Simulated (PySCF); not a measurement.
# C5H10NP: runs on many settings

Aim: see how C5H10NP (`CP1(=N)CC=CC1`) answers to the choice of functional, basis, grid and SCF options, and what happens with inputs that are wrong on purpose.

The runs use PySCF 2.14.0, with density-fitted response routines of our own; the level of theory stands in each step. All values are computed, except where a source is named. Atoms are numbered from 0 throughout.

### 1 The molecule as given

17 atoms, charge 0, multiplicity 1; geometry from: GFN2-xTB.

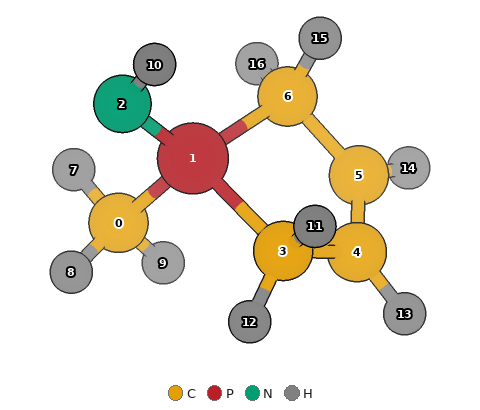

As it starts; carbon amber, phosphorus red, nitrogen teal, hydrogen grey, atoms numbered; sticks join atoms by distance.

### 2 Shielding tensors: PBE0/pcSseg-1

Job settings and geometry (Å):

```
{"job": {"kind": "nmr", "xc": "PBE0", "basis": "pcSseg-1", "pop": false, "scf": {"max_cycle": 5}}, "charge": 0, "multiplicity": 1}
C      1.662258    -0.558929     0.820436
P      0.729811     0.264558    -0.499929
N      1.769685     0.819195    -1.514771
C     -0.608662    -0.960519    -0.949740
C     -1.632697    -0.768057     0.118931
C     -1.582655     0.372185     0.792259
C     -0.508431     1.333315     0.404551
H      2.331012     0.175324     1.264846
H      2.259443    -1.346456     0.365255
H      0.994409    -0.972568     1.573052
H      1.382591     1.308425    -2.309935
H     -1.004747    -0.698687    -1.937089
H     -0.229340    -1.983132    -1.005682
H     -2.360014    -1.542069     0.309806
H     -2.265382     0.624047     1.588955
H     -0.882206     2.095728    -0.288013
H     -0.062071     1.849670     1.257158
```

Method: GIAO PBE0/pcSseg-1 NMR shielding, non-relativistic, gas phase.

Run with:

```sh
$ OMP_NUM_THREADS=1 python probes_run.py task.json out
```

One launch serves the whole session: the jobs run in the order shown.

Standard output:

```text
final grid: 132680 points
cycle   1  E = -592.0493235369  dE =  1.055e+00  |g| = 6.490e-01  |ddm| = 3.758e+00
cycle   2  E = -591.9170184952  dE =  1.323e-01  |g| = 9.872e-01  |ddm| = 2.270e+00
cycle   3  E = -592.1406771180  dE = -2.237e-01  |g| = 1.874e-01  |ddm| = 1.688e+00
cycle   4  E = -592.1492977901  dE = -8.621e-03  |g| = 3.089e-02  |ddm| = 2.325e-01
cycle   5  E = -592.1495267997  dE = -2.290e-04  |g| = 5.563e-03  |ddm| = 3.665e-02
SCF not converged, last energy = -592.1495267997
```

Wall time 6.5 s (1 thread of Arm Neoverse V2, shared host); peak memory 0.69 GiB.

Why it failed: The cap of 5 cycles ended the SCF at a gradient of 5.6e-03. The remedy is to raise the cap. Numbers printed on the way are no properties of the molecule.

### 3 Shielding tensors: BP86/pcSseg-0

Settings changed since step 2:

```diff
@@ -1,2 +1,2 @@
-{"job": {"kind": "nmr", "xc": "PBE0", "basis": "pcSseg-1", "pop": false, "scf": {"max_cycle": 5}}, "charge": 0, "multiplicity": 1}
+{"job": {"kind": "nmr", "xc": "BP86", "basis": "pcSseg-0", "pop": false, "scf": {"diis": false, "max_cycle": 92}}, "charge": 0, "multiplicity": 1}
 C      1.662258    -0.558929     0.820436
```

Level: GIAO BP86/pcSseg-0 NMR shielding, non-relativistic, gas phase.

Standard output:

```text
final grid: 132680 points
cycle   1  E = -591.5208457028  dE =  8.449e-01  |g| = 7.675e-01  |ddm| = 4.799e+00
cycle   2  E = -590.6983519351  dE =  8.225e-01  |g| = 1.870e+00  |ddm| = 9.279e+00
cycle   3  E = -586.9930495192  dE =  3.705e+00  |g| = 3.850e+00  |ddm| = 1.240e+01
cycle   4  E = -566.4095816575  dE =  2.058e+01  |g| = 5.896e+00  |ddm| = 4.288e+01
cycle   5  E = -484.3067131136  dE =  8.210e+01  |g| = 6.936e+00  |ddm| = 8.351e+01
cycle   6  E = -393.7173734130  dE =  9.059e+01  |g| = 1.006e+01  |ddm| = 1.132e+02
cycle   7  E = -383.6446404741  dE =  1.007e+01  |g| = 6.927e+00  |ddm| = 1.620e+02
cycle   8  E = -334.8036624155  dE =  4.884e+01  |g| = 8.262e+00  |ddm| = 2.586e+02
cycle   9  E = -383.8127040718  dE = -4.901e+01  |g| = 7.112e+00  |ddm| = 2.590e+02
cycle  10  E = -334.6364398980  dE =  4.918e+01  |g| = 8.262e+00  |ddm| = 2.625e+02
[... 72 cycles left out ...]
cycle  83  E = -383.8174570007  dE = -4.918e+01  |g| = 7.113e+00  |ddm| = 2.625e+02
cycle  84  E = -334.6343358471  dE =  4.918e+01  |g| = 8.262e+00  |ddm| = 2.625e+02
cycle  85  E = -383.8174570007  dE = -4.918e+01  |g| = 7.113e+00  |ddm| = 2.625e+02
cycle  86  E = -334.6343358471  dE =  4.918e+01  |g| = 8.262e+00  |ddm| = 2.625e+02
cycle  87  E = -383.8174570007  dE = -4.918e+01  |g| = 7.113e+00  |ddm| = 2.625e+02
cycle  88  E = -334.6343358471  dE =  4.918e+01  |g| = 8.262e+00  |ddm| = 2.625e+02
cycle  89  E = -383.8174570007  dE = -4.918e+01  |g| = 7.113e+00  |ddm| = 2.625e+02
cycle  90  E = -334.6343358471  dE =  4.918e+01  |g| = 8.262e+00  |ddm| = 2.625e+02
cycle  91  E = -383.8174570007  dE = -4.918e+01  |g| = 7.113e+00  |ddm| = 2.625e+02
cycle  92  E = -334.6343358471  dE =  4.918e+01  |g| = 8.262e+00  |ddm| = 2.625e+02
SCF not converged, last energy = -334.6343358471
```

Run time: 51 s. Hardware: 1 thread of Arm Neoverse V2, shared host.

Why it failed: The SCF swings between two densities 49.18 Eh apart: plain iteration without DIIS overshoots. Cure: turn DIIS on. Numbers printed on the way are no properties of the molecule.

### 4 Nuclear shieldings: PBE0/pcSseg-1

Settings changed since step 3:

```diff
@@ -1,2 +1,2 @@
-{"job": {"kind": "nmr", "xc": "BP86", "basis": "pcSseg-0", "pop": false, "scf": {"diis": false, "max_cycle": 92}}, "charge": 0, "multiplicity": 1}
+{"job": {"kind": "nmr", "xc": "PBE0", "basis": "pcSseg-1", "pop": false, "scf": {"level_shift": 0.2, "conv": 1e-11}}, "charge": 0, "multiplicity": 1}
 C      1.662258    -0.558929     0.820436
```

Method: GIAO PBE0/pcSseg-1 NMR shielding, non-relativistic, gas phase.

Standard output:

```text
final grid: 132680 points
cycle   1  E = -592.0540784407  dE =  1.050e+00  |g| = 6.148e-01  |ddm| = 3.703e+00
cycle   2  E = -592.0584273204  dE = -4.349e-03  |g| = 6.579e-01  |ddm| = 1.459e+00
cycle   3  E = -592.1456761795  dE = -8.725e-02  |g| = 1.199e-01  |ddm| = 4.459e-01
cycle   4  E = -592.1493040925  dE = -3.628e-03  |g| = 2.649e-02  |ddm| = 1.499e-01
cycle   5  E = -592.1495216086  dE = -2.175e-04  |g| = 6.127e-03  |ddm| = 4.917e-02
cycle   6  E = -592.1495319776  dE = -1.037e-05  |g| = 2.544e-03  |ddm| = 9.695e-03
cycle   7  E = -592.1495337464  dE = -1.769e-06  |g| = 5.952e-04  |ddm| = 3.878e-03
cycle   8  E = -592.1495338969  dE = -1.505e-07  |g| = 1.812e-04  |ddm| = 1.438e-03
cycle   9  E = -592.1495339171  dE = -2.022e-08  |g| = 5.060e-05  |ddm| = 5.774e-04
cycle  10  E = -592.1495339201  dE = -3.052e-09  |g| = 2.236e-05  |ddm| = 2.479e-04
cycle  11  E = -592.1495339207  dE = -5.566e-10  |g| = 8.624e-06  |ddm| = 1.020e-04
cycle  12  E = -592.1495339208  dE = -1.037e-10  |g| = 3.829e-06  |ddm| = 4.258e-05
cycle  13  E = -592.1495339208  dE = -2.001e-11  |g| = 1.860e-06  |ddm| = 1.757e-05
cycle  14  E = -592.1495339208  dE = -2.728e-12  |g| = 8.209e-07  |ddm| = 7.631e-06
level shift removed, Fock matrix diagonalised once more
converged SCF energy = -592.1495339208

GIAO shielding tensors (ppm)
atom      isotropic    diamagn.    paramagn.     s11        s22        s33       span
  0 C      172.211     254.562     -82.351    159.957    163.932    192.743     32.786
  1 P      293.616     963.167    -669.551    172.235    247.669    460.945    288.711
  2 N      216.139     318.426    -102.287    159.480    233.950    254.986     95.506
  3 C      148.701     256.986    -108.285    132.806    144.677    168.621     35.815
  4 C       51.193     256.166    -204.973    -60.991     63.319    151.250    212.241
  5 C       51.248     256.149    -204.901    -60.917     63.417    151.244    212.161
  6 C      148.730     256.987    -108.257    132.796    144.761    168.633     35.837
  7 H       30.295      29.751       0.544     26.685     27.628     36.574      9.889
  8 H       30.292      29.759       0.533     26.686     27.634     36.555      9.869
  9 H       30.526      31.670      -1.143     25.464     30.530     35.585     10.122
 10 H       31.267      31.542      -0.275     24.682     28.697     40.423     15.740
 11 H       29.450      31.717      -2.267     26.418     27.182     34.750      8.332
 12 H       29.671      32.127      -2.456     26.687     28.169     34.157      7.470
 13 H       25.654      31.026      -5.372     23.809     25.837     27.315      3.506
 14 H       25.660      31.024      -5.364     23.811     25.836     27.334      3.523
 15 H       29.444      31.711      -2.267     26.414     27.177     34.741      8.328
 16 H       29.666      32.114      -2.448     26.685     28.154     34.158      7.473
```

Wall time 23 s (1 thread of Arm Neoverse V2, shared host); peak memory 0.74 GiB.

The references, computed at this level on geometries of the same kind, shield at (ppm): 1H TMS 31.72, 13C TMS 186.9, 15N NH3 267.7, 31P H3PO4 318.4. Their shielding less the atom's gives the shift. The references are single molecules in the gas phase, so shifts against H2O, NH3, PH3, H3PO4 or CFCl3 are not on the usual liquid scales and can be off by tens of ppm. Atoms listed in one row are averaged.

| atoms | environment | σ (ppm) | δ (ppm) | δ scaled to CDCl3 |
| --- | --- | --- | --- | --- |
| C4, C5 | alkene CH | 51.2 | 135.7 | 130.5 |
| C3, C6 | allylic sp3 CH2 bonded to P | 148.7 | 38.2 | 35.4 |
| C0 | methyl carbon bonded to P | 172.2 | 14.7 | 12.4 |
| H13, H14 | hydrogen on an alkene CH | 25.66 | 6.06 | 5.82 |
| H11, H15 | hydrogen on an allylic sp3 CH2 bonded to P | 29.45 | 2.27 | 2.25 |
| H12, H16 | hydrogen on an allylic sp3 CH2 bonded to P | 29.67 | 2.05 | 2.04 |
| H7, H8, H9 | hydrogen on a methyl carbon bonded to P | 30.37 | 1.35 | 1.37 |
| H10 | hydrogen on a nitrogen bonded to P | 31.27 | 0.45 | – |
| P1 | phosphorus bonded to 3 C, N, in a 5-membered ring | 293.6 | 24.8 | – |
| N2 | nitrogen bonded to P, H | 216.1 | 51.6 | – |

The scaled column applies a straight-line fit of computed shieldings to shifts measured in CDCl3 (root-mean-square error 0.16 ppm for H, 1.9 ppm for C).

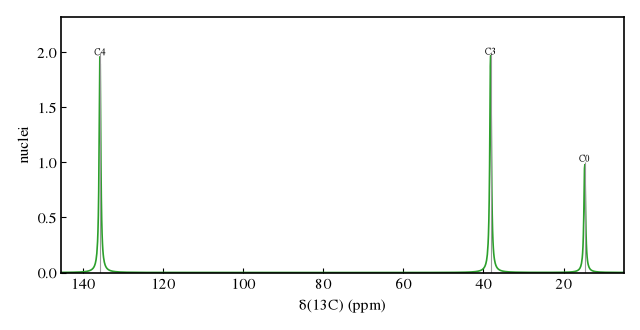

13C lines at the computed shifts, without couplings. Lines are broadened to a width of 0.48 ppm (Lorentzian).

Ring of atoms P1, C3, C4, C5, C6: NICS(0) -3.3, NICS(1) -3.7, NICS(1)zz -3.2 ppm (means of both faces; NICS(1) differs between them: -1.8 and -5.5). The ring holds saturated atoms, so no π current runs round it: these values come from its σ bonds, any local π bonds and neighbouring rings, and say nothing of aromaticity.

The two faces differ (NICS(1)zz -0.6 and -5.9 ppm, in the same order).

(Continued in part 2 of 2.)
